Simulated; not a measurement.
# Simulated STM of Ag(531), part 2 of 3

Aim: Tersoff-Hamann images and vacuum spectra of Ag(531).

Plane-wave DFT, PBE, built-in PAW (the session's first sound run).

So far, work function, upper face (eV): step 2 (relaxing the slab) 4.07.

**3. Band densities for the images**

This step: plane-wave DFT, PBE, built-in PAW; Tersoff-Hamann images.

In the Tersoff-Hamann model the current follows the density of the states between the Fermi level and the bias, at the tip's place. That density is a faint tail, so the mesh is dense, empty bands are added and converged tightly, and narrow windows give the spectrum.

Input file input.yaml:

```yaml
crystal:
  lattice:
    - [5.00920652, 0.0, 0.0]
    - [-0.83486775, 4.93914424, 0.0]
    - [0.0, 0.0, 23.9133618037]
  atoms:
    - { symbol: Ag, position: [0.77142857, 0.62857143, 0.3554498138] }
    - { symbol: Ag, position: [0.02857143, 0.17142857, 0.384359851] }
    - { symbol: Ag, position: [0.28571429, 0.71428571, 0.4132698883] }
    - { symbol: Ag, position: [0.5423190131, 0.2538589051, 0.4407569911] }
    - { symbol: Ag, position: [0.8017989441, 0.7956444735, 0.4715342364] }
    - { symbol: Ag, position: [0.0633972339, 0.3354798963, 0.5019035451] }
    - { symbol: Ag, position: [0.3252529159, 0.8772793993, 0.530821828] }
    - { symbol: Ag, position: [0.5872708196, 0.4234804562, 0.5616873998] }
    - { symbol: Ag, position: [0.8407608615, 0.9595685863, 0.5919977322] }
    - { symbol: Ag, position: [0.0986130593, 0.5022525097, 0.619559785] }
    - { symbol: Ag, position: [0.3558333366, 0.0451472403, 0.6438644851] }
kpoints:
  mp_grid: { grid: [12, 12, 1] }
hamiltonian:
  xc: pbe
scf:
  occupations: { method: fermi_dirac, width: 0.05 }
  convergence: { dr2_threshold: 1.0e-09 }
  n_extra_bands: 23
efield:
  axis: 3
  dipole_correction: true
  ramp_position: 0.97
  ramp_width: 0.06
output:
  band_densities:
    - { e_range: [-0.3, 0] }
    - { e_range: [-1.0, 0] }
    - { e_range: [-2.0, 0] }
    - { e_range: [0, 0.3] }
    - { e_range: [0, 1.0] }
    - { e_range: [0, 2.0] }
    - { e_range: [-2.0, -1.8] }
    - { e_range: [-1.8, -1.6] }
    - { e_range: [-1.6, -1.4] }
    - { e_range: [-1.4, -1.2] }
    - { e_range: [-1.2, -1.0] }
    - { e_range: [-1.0, -0.8] }
    - { e_range: [-0.8, -0.6] }
    - { e_range: [-0.6, -0.4] }
    - { e_range: [-0.4, -0.2] }
    - { e_range: [-0.2, 0.0] }
    - { e_range: [0.0, 0.2] }
    - { e_range: [0.2, 0.4] }
    - { e_range: [0.4, 0.6] }
    - { e_range: [0.6, 0.8] }
    - { e_range: [0.8, 1.0] }
    - { e_range: [1.0, 1.2] }
    - { e_range: [1.2, 1.4] }
    - { e_range: [1.4, 1.6] }
    - { e_range: [1.6, 1.8] }
    - { e_range: [1.8, 2.0] }
  band_residual_tolerance: 0.0001
  dos: { projected: true, e_range: [-5, 4] }
  write_potential: true
  write_density: true
  volumetric_format: npy
```

On the command line:

```
dft run input.yaml --threads 4 --pin off --max-ram 6144MiB --backend cpu --events-out ev --progress --plain --runs-dir out
```

Numbers of over 12 decimals in the logs are rounded to 6 here.

What it wrote:

```text
[...]
Crystal: 11 atoms, lattice volume = 591.645 Å³
Basis set: ecut = 420 eV, 11613 PW (Γ)
Bands: 128, of which v1, the nominal top of the filled ones, is band 105 counted from 1 (104 counted from 0)
Symmetry: 1 space group operations
[...]
k-points: 74 of 144 (time reversal used)
[...]
SCF iter   1: F=—  HF=-83493.219112 eV  |F-HF|=—  |Δ(HF+E_count)|=         —  Δρ=9.76e-4  dr2=7.31e-3  ethr=1.77e-3  p=-0.007 e·Å  D=-2.05e-3 V/Å  ΔV_dip=0.05 eV  dr2_dipole=2.10e-5  V_vac-E_F(+/−)=4.03/3.98 eV  ⟨swp⟩=6.8  Hψ=39109  notcnv=0  defer=483
[...]
SCF iter   9: F=-83493.231892 eV  HF=-83493.231892 eV  |F-HF|=6.40e-10  |Δ(HF+E_count)|=   1.91e-9  Δρ=3.09e-7  dr2=4.68e-10  ethr=1.00e-12  p=-0.005 e·Å  D=-1.52e-3 V/Å  ΔV_dip=0.04 eV  dr2_dipole=1.17e-13  V_vac-E_F(+/−)=3.98/3.95 eV  ⟨swp⟩=19.7  Hψ=43570  notcnv=0
SCF 1 converged in 9 iterations: F = -83493.231892 eV  dr2 = 4.68e-10
[...]
SCF converged after 9 iterations
Free energy (F): -83493.231892 eV
[...]
Internal energy: -83493.206047 eV  (E = F + TS)
E sigma→0 (E₀):  -83493.218970 eV
Entropy (-TS):   -0.025846 eV (-2.350 meV/atom)
Fermi energy:    2.818281 eV
Dipole field:    D = -0.001519 V/Å  (p = -0.004966 e·Å, saw-weighted, corrected)
Work function:   Φ+ = 3.9834 eV   Φ− = 3.9471 eV
[...]
--- Band table (eV; the first three rows and the last of 74) ---
  k-point 0: bands = [... 101 lower, 0.8396, 2.8455, 3.2198, 4.2456, 4.3899, 4.4667, 5.0170, 5.5438, ... 19 higher]
  k-point 1: bands = [... 101 lower, 0.8802, 2.6934, 2.9387, 4.0643, 4.2014, 4.5301, 5.0536, 5.5046, ... 19 higher]
  k-point 2: bands = [... 101 lower, 1.0035, 1.8643, 3.0523, 3.3186, 3.9935, 4.7083, 5.1199, 5.3580, ... 19 higher]
  k-point 73: bands = [... 101 lower, 1.0585, 1.3484, 1.4856, 1.4981, 2.0741, 2.8520, 3.4228, 3.6850, ... 19 higher]
--- Band densities, each state counted as filled ---
  window                                       electrons  max residual (eV)  cut levels
  e_range: [-0.3, 0]                            0.777778             1.4e-6           0
  e_range: [-1, 0]                              2.791667             1.5e-6           0
  e_range: [-2, 0]                              5.638889             1.6e-6           0
  e_range: [0, 0.3]                             1.194444             3.9e-5           0
  e_range: [0, 1]                               3.916667             5.0e-5           0
  e_range: [0, 2]                               7.625000             5.0e-5           0
  e_range: [-2, -1.8]                           0.569444             1.5e-6           0
  e_range: [-1.8, -1.6]                         0.736111             1.6e-6           0
  e_range: [-1.6, -1.4]                         0.708333             1.5e-6           0
  e_range: [-1.4, -1.2]                         0.416667             1.5e-6           0
  e_range: [-1.2, -1]                           0.416667             1.4e-6           0
  e_range: [-1, -0.8]                           0.666667             1.5e-6           0
  e_range: [-0.8, -0.6]                         0.569444             1.4e-6           0
  e_range: [-0.6, -0.4]                         0.500000             1.3e-6           0
  e_range: [-0.4, -0.2]                         0.527778             1.5e-6           0
  e_range: [-0.2, 0]                            0.527778             1.3e-6           0
  e_range: [0, 0.2]                             0.888889             3.9e-5           0
  e_range: [0.2, 0.4]                           0.722222             3.7e-5           0
  e_range: [0.4, 0.6]                           0.666667             4.0e-5           0
  e_range: [0.6, 0.8]                           0.902778             5.0e-5           0
  e_range: [0.8, 1]                             0.736111             4.4e-5           0
  e_range: [1, 1.2]                             0.680556             4.8e-5           0
  e_range: [1.2, 1.4]                           0.777778             4.8e-5           0
  e_range: [1.4, 1.6]                           0.708333             3.1e-5           0
  e_range: [1.6, 1.8]                           0.805556             3.3e-5           0
  e_range: [1.8, 2]                             0.736111             2.4e-5           0
```

Elapsed: 2.1 min, on 4 threads of Intel Xeon Platinum 8559C (Emerald Rapids), shared host; peak memory 5.5 GiB.

The column dr2 measures how far the density is from self-consistency, as an energy; F and HF (Harris–Foulkes) agree once it is small.

This step gave:

```yaml
energy_at_zero_smearing: -83493.2190 eV
work_function_upper_face: 3.983 eV
work_function_lower_face: 3.947 eV
dipole_along_the_normal: -0.004966 e·Å
decay_constant_at_minus_0p3_v: 1.167 Å⁻¹
decay_constant_at_minus_1_v: 1.195 Å⁻¹
decay_constant_at_minus_2_v: 1.214 Å⁻¹
decay_constant_at_plus_0p3_v: 0.9999 Å⁻¹
decay_constant_at_plus_1_v: 0.9862 Å⁻¹
decay_constant_at_plus_2_v: 0.9699 Å⁻¹
step_between_the_vacuum_levels: 0.03632 eV
```

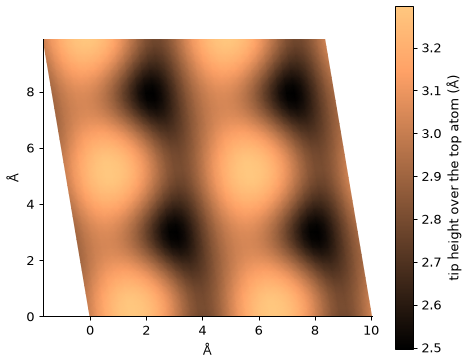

Tip height over the top atom over a1 and a2. Constant current at the density 9.483e-04 e/Å^3, sample bias +2 V. The cell is repeated, with its origin at the lower left corner.

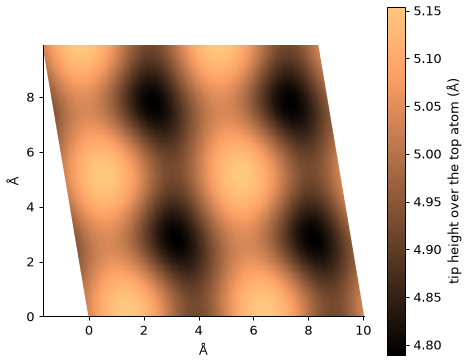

Tip height over the top atom over a1 and a2. Constant current at the density 1.966e-05 e/Å^3, sample bias +2 V. The cell is repeated, with its origin at the lower left corner.

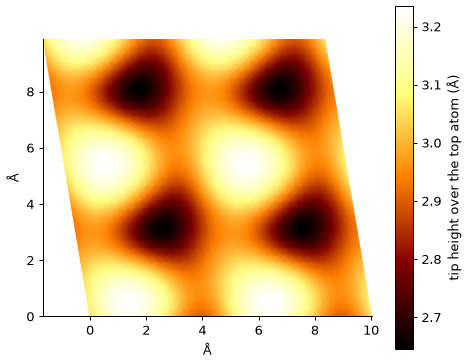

Tip height over the top atom over a1 and a2. Constant current at the density 2.199e-05 e/Å^3, sample bias -0.3 V. The cell is repeated, with its origin at the lower left corner.

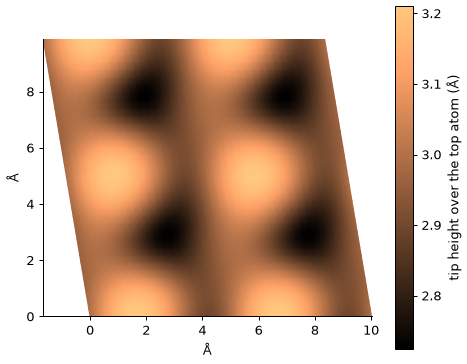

Tip height over the top atom over a1 and a2. Constant current at the density 8.019e-05 e/Å^3, sample bias -1 V. The cell is repeated, with its origin at the lower left corner.

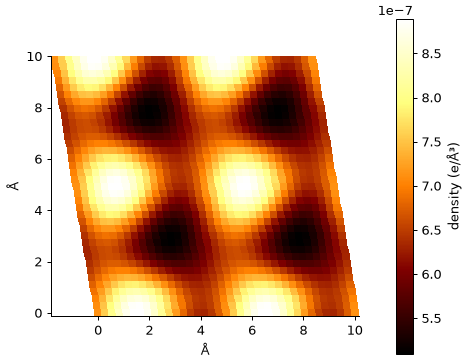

Density over a1 and a2. Constant height 5 Å over the top atom, sample bias -1 V. The cell is repeated, with its origin at the lower left corner.

Local density of states 4 A over the top atom against energy, zero at the Fermi level; values in e/(Å³ eV):

| energy (eV) | mean over the cell | over Ag (atom 11) |
| --- | --- | --- |
| -1.90 | 1.1e-5 | 1.7e-5 |
| -1.70 | 1.0e-5 | 1.7e-5 |
| -1.50 | 9.3e-6 | 1.7e-5 |
| -1.30 | 5.7e-6 | 1.1e-5 |
| -1.10 | 3.2e-6 | 5.9e-6 |
| -0.90 | 8.1e-6 | 1.0e-5 |
| -0.70 | 6.9e-6 | 1.0e-5 |
| -0.50 | 7.2e-6 | 9.9e-6 |
| -0.30 | 8.9e-6 | 1.5e-5 |
| -0.10 | 6.8e-6 | 1.0e-5 |
| 0.10 | 4.7e-5 | 7.0e-5 |
| 0.30 | 8.5e-5 | 1.3e-4 |
| 0.50 | 7.0e-5 | 1.1e-4 |
| 0.70 | 9.1e-5 | 1.6e-4 |
| 0.90 | 6.9e-5 | 1.3e-4 |
| 1.10 | 5.4e-5 | 7.5e-5 |
| 1.30 | 8.5e-5 | 1.2e-4 |
| 1.50 | 5.5e-5 | 7.4e-5 |
| 1.70 | 5.6e-5 | 8.4e-5 |
| 1.90 | 9.3e-5 | 1.5e-4 |

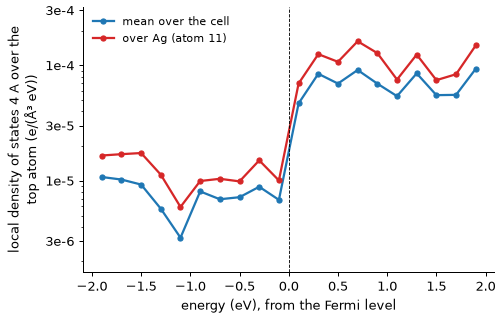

Local density of states 4 A over the top atom against energy.

States from 0 to 0.3 eV. Table of planar mean of the window's density by height over the top atom:

| height over the top atom (Å) | planar mean of the window's density (e/Å³) |
| --- | --- |
| 1.50 | 0.00179 |
| 1.75 | 0.00119 |
| 2.00 | 7.8e-4 |
| 2.25 | 5.0e-4 |
| 2.50 | 3.1e-4 |
| 2.75 | 2.0e-4 |
| 3.00 | 1.2e-4 |
| 3.25 | 7.5e-5 |
| 3.50 | 4.6e-5 |
| 3.75 | 2.8e-5 |
| 4.00 | 1.7e-5 |
| 4.25 | 1.0e-5 |
| 4.50 | 6.2e-6 |
| 4.75 | 3.7e-6 |
| 5.00 | 2.2e-6 |
| 5.25 | 1.3e-6 |
| 5.50 | 8.1e-7 |
| 5.75 | 4.8e-7 |
| 6.00 | 2.9e-7 |
| 6.25 | 1.7e-7 |
| 6.50 | 1.0e-7 |
| 6.75 | 6.0e-8 |
| 7.00 | 3.5e-8 |

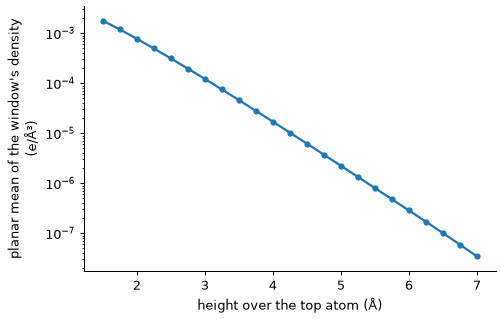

Planar mean of the window's density, plotted against height over the top atom.

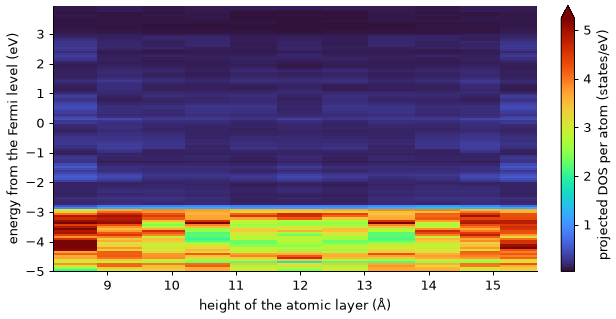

Projected DOS per atom over height of the atomic layer and energy from the Fermi level. Layers: Ag Ag Ag Ag Ag Ag Ag Ag Ag Ag Ag from below.

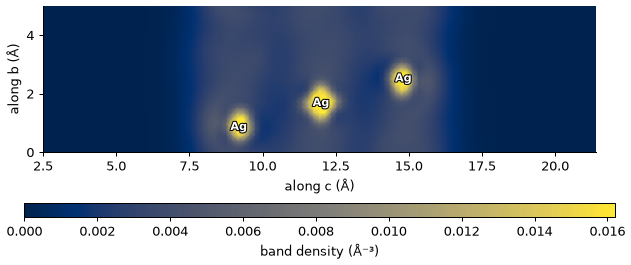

Band density in the cb plane at fractional x = 0.063, with atoms of Ag within 0.2 Å of it. The far vacuum is left out of the map.

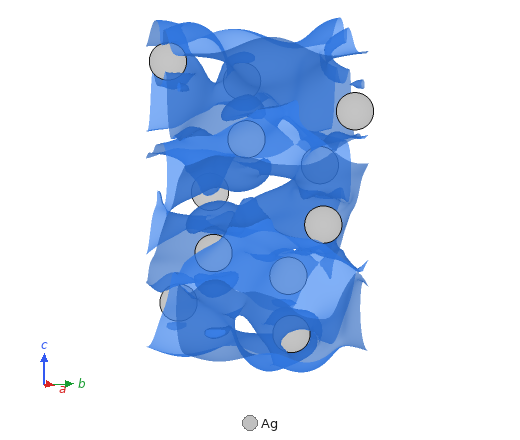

Surface of band density = 0.0029 Å⁻³, which holds about 70 % of the integral of its size.

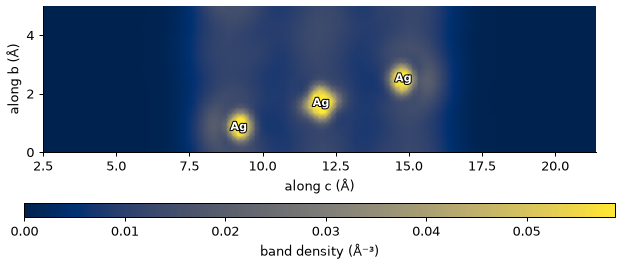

Band density in the cb plane at fractional x = 0.063, with atoms of Ag within 0.2 Å of it. The far vacuum is left out of the map.

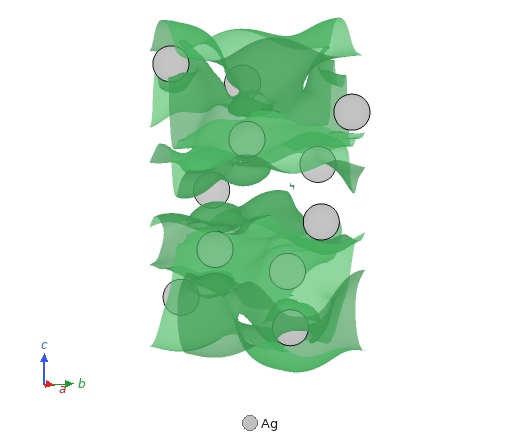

Surface of band density = 0.01 Å⁻³, which holds about 70 % of the integral of its size.

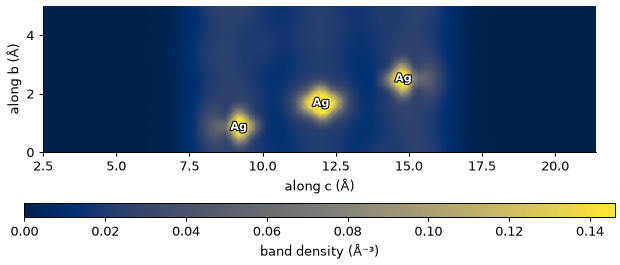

Band density in the cb plane at fractional x = 0.063, with atoms of Ag within 0.2 Å of it. The far vacuum is left out of the map.

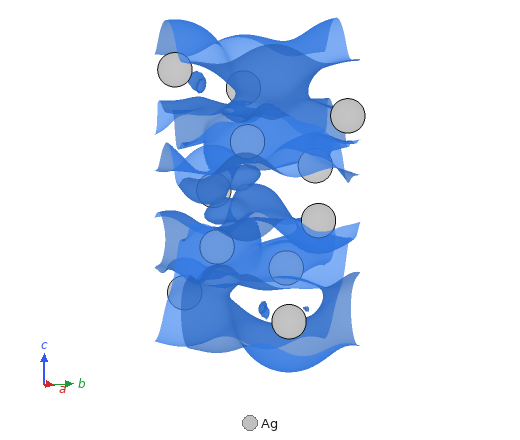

Surface of band density = 0.019 Å⁻³, which holds about 70 % of the integral of its size.

By hand: a state at energy E under a flat barrier decays with κ = 0.512 √(barrier in eV) Å⁻¹. For the window at +0.3 V the mean barrier is 3.98 − (+0.15) = 3.83 eV, so κ = 1.00 Å⁻¹ for states at the zone centre; the fit gives 1.00 Å⁻¹. The two agree.

Over the biases and setpoints the corrugation runs from 0.23 to 0.86 Å.

**4. Varying the input**

A run with a changed input: it repeats the earlier run that gave the images with kpoints.mp_grid.grid from [12, 12, 1] to [3, 3, 1]; its output block differs too.

input.yaml, the sections that differ from step 3:

```yaml
kpoints:
  mp_grid: { grid: [3, 3, 1] }
output:
  band_densities: [{ e_range: [-1.0, 0] }, { e_range: [0, 1.0] }]
  write_potential: true
  write_density: true
  volumetric_format: npy
# crystal, hamiltonian, scf, efield: as in step 3
```

What it wrote:

```text
[...]
Crystal: 11 atoms, lattice volume = 591.645 Å³
Basis set: ecut = 420 eV, 11613 PW (Γ)
Bands: 128, of which v1, the nominal top of the filled ones, is band 105 counted from 1 (104 counted from 0)
Symmetry: 1 space group operations
[...]
k-points: 5 of 9 (time reversal used)
[...]
SCF iter   1: F=—  HF=-83493.518582 eV  |F-HF|=—  |Δ(HF+E_count)|=         —  Δρ=1.32e-3  dr2=1.42e-2  ethr=1.77e-3  p=-0.007 e·Å  D=-2.05e-3 V/Å  ΔV_dip=0.05 eV  dr2_dipole=6.80e-9  V_vac-E_F(+/−)=4.05/4.00 eV  ⟨swp⟩=6.8  Hψ=2650  notcnv=0  defer=32
[...]
SCF iter  10: F=-83493.529633 eV  HF=-83493.529633 eV  |F-HF|=2.18e-10  |Δ(HF+E_count)|=  3.49e-10  Δρ=1.47e-7  dr2=1.27e-10  ethr=1.00e-12  p=-0.005 e·Å  D=-1.67e-3 V/Å  ΔV_dip=0.04 eV  dr2_dipole=5.81e-13  V_vac-E_F(+/−)=4.04/4.00 eV  ⟨swp⟩=15.8  Hψ=2593  notcnv=0
SCF 1 converged in 10 iterations: F = -83493.529633 eV  dr2 = 1.27e-10
[...]
SCF converged after 10 iterations
Free energy (F): -83493.529633 eV
[...]
Internal energy: -83493.509620 eV  (E = F + TS)
E sigma→0 (E₀):  -83493.519626 eV
Entropy (-TS):   -0.020013 eV (-1.819 meV/atom)
Fermi energy:    2.776385 eV
Dipole field:    D = -0.001671 V/Å  (p = -0.005463 e·Å, saw-weighted, corrected)
Work function:   Φ+ = 4.0395 eV   Φ− = 3.9996 eV
[...]
--- Band table (eV; the first three rows and the last of 5) ---
  k-point 0: bands = [... 101 lower, 0.8264, 2.8319, 3.1927, 4.2213, 4.3632, 4.4422, 5.0088, 5.5309, ... 19 higher]
  k-point 1: bands = [... 101 lower, 0.3015, 1.4009, 1.7556, 3.4253, 3.6613, 3.9233, 5.0920, 5.3103, ... 19 higher]
  k-point 2: bands = [... 101 lower, 0.5642, 1.2745, 1.9996, 3.4543, 3.7720, 4.1088, 4.9384, 5.2663, ... 19 higher]
  k-point 4: bands = [... 101 lower, 1.3378, 1.7183, 1.8098, 2.4459, 2.8590, 3.0856, 3.7635, 4.0565, ... 19 higher]
--- Band densities, each state counted as filled ---
  window                                       electrons  max residual (eV)  cut levels
  e_range: [-1, 0]                              2.222222             2.2e-6           0
  e_range: [0, 1]                               4.000000             1.3e-4           0
```

Wall time 9.6 s (4 threads); peak memory 1.7 GiB.

| quantity | this run | earlier run | difference |
| --- | --- | --- | --- |
| work function, upper face (eV) | 4.040 | 3.983 | 0.056 |
| work function, lower face (eV) | 4.000 | 3.947 | 0.053 |
| dipole along the normal (e·Å) | -0.005463 | -0.004966 | -5.0e-4 |
| decay constant at -1 V (Å⁻¹) | 1.201 | 1.195 | 0.0058 |
| corrugation at -1 V, setpoint from 3 Å (Å) | 0.2249 | 0.4938 | -0.27 |
| decay constant at +1 V (Å⁻¹) | 0.9989 | 0.9862 | 0.013 |
| corrugation at +1 V, setpoint from 3 Å (Å) | 1.063 | 0.8584 | 0.20 |

What moves beyond 0.01 in its unit (for the dipole 0.5 % and 5e-5 e·Å, for corrugations under 0.1 Å a tenth of their size): corrugation at -1 V, setpoint from 3 Å (-0.269 Å), corrugation at +1 V, setpoint from 3 Å (+0.205 Å), dipole along the normal (-0.000497 e·Å), work function, upper face (+0.0561 eV) and work function, lower face (+0.0525 eV), among others.

The change shows in the results, which are not taken further.

[end of part 2 of 3]

[Logs are printed without paths, hosts, clocks, repeated set-up lines and the standing remarks that a program may print on its own settings, such as how far it seeks lower states.]

[Hosts, paths, dates, database ids (printed as entryN), source tags and the programs' standing remarks are cut or masked in the printed files.]
